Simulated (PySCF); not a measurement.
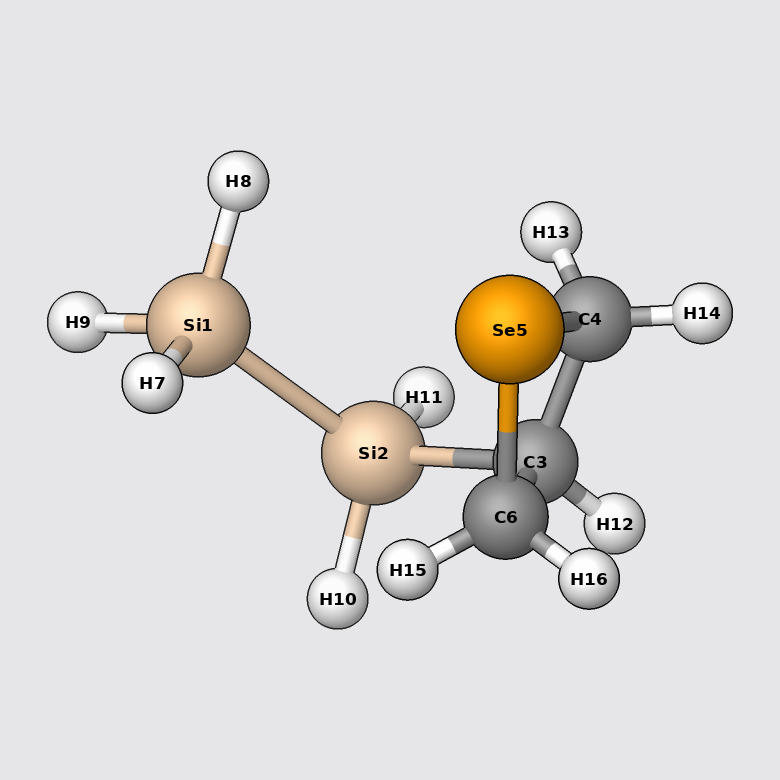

The computed structure is the end point of a GFN2-xTB optimisation. No frequency run is at hand to confirm it as a minimum. Properties computed with B3LYP/pcJ-1 (pcSseg-1 on Se) indirect spin-spin coupling, non-relativistic, gas phase (PySCF 2.14.0). Isotopes: 13C, 1H, 29Si.

Give the spin–spin coupling constants of these pairs, with the number of bonds between them: Si1/H8, Si2/C3, Si1/H10, Si2/H7, Si1/C6, Si2/H14, Si2/H13.

```csv
pair,bonds apart,J (Hz)
"Si1, H8",1,−214.9
"Si2, C3",1,−44.4
"Si1, H10",2,−12.2
"Si2, H7",2,−7.9
"Si1, C6",3,−0.8
"Si2, H14",3,−11.4
"Si2, H13",3,−9.8
```

The geometry is semi-empirical. Around Se, Si such bond lengths and angles can be off by a tenth of an ångström or more and by several degrees, and values that hang on the shape move with them.

Time and hardware: the PySCF run behind this (16 atoms in its input) took 3.4 min of wall time on one thread of Arm Neoverse N1, with a peak memory of 1.2 GiB. The host was shared with other jobs.
